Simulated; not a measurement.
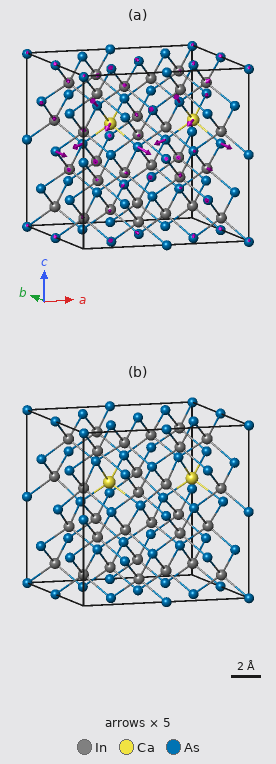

The structure of a defect cell of composition In30Ca2As32 before (top) and after (bottom) a relaxation, at one scale. The purple arrows give the displacements, magnified 5 times.

The picture is a ball-and-stick view of the cell of the calculation (origin shifted), seen slightly off an axis.

All numbers below come from DFT, PBEsol, PAW, plane waves. Settings: plane-wave cutoff 420 eV; k-point mesh 1 × 1 × 1; mesh shifted by (0.25, 0.25, 0.25); collinear spin; atoms relaxed in a fixed cell; force threshold 0.03 eV/Å; at most 80 steps.

### What changed between the two?

Over 4 geometry steps the energy falls by 1.037 eV per cell of the calculation. Largest force component: 1.1 eV/Å at the start, 0.014 eV/Å at the end. The largest move is that of an As atom, 0.22 Å along [3 −2 −2]. By element the largest moves are As 0.22 Å, Ca 0.19 Å, In 0.09 Å. The cell stays as it was. Among the contacts that change: As–Ca 2.604 → 2.788 Å, As–Ca 2.650 → 2.805 Å, As–Ca 2.641 → 2.787 Å, As–Ca 2.684 → 2.787 Å. Bond angles that change, for instance: In–As–Ca 110.5° → 102.0°, In–As–Ca 110.3° → 102.3°, In–As–In 108.5° → 115.8°. Cost: 11 s on 1 × NVIDIA GB200 with 8 threads of Arm Neoverse-V2, peak memory 2.4 GiB.
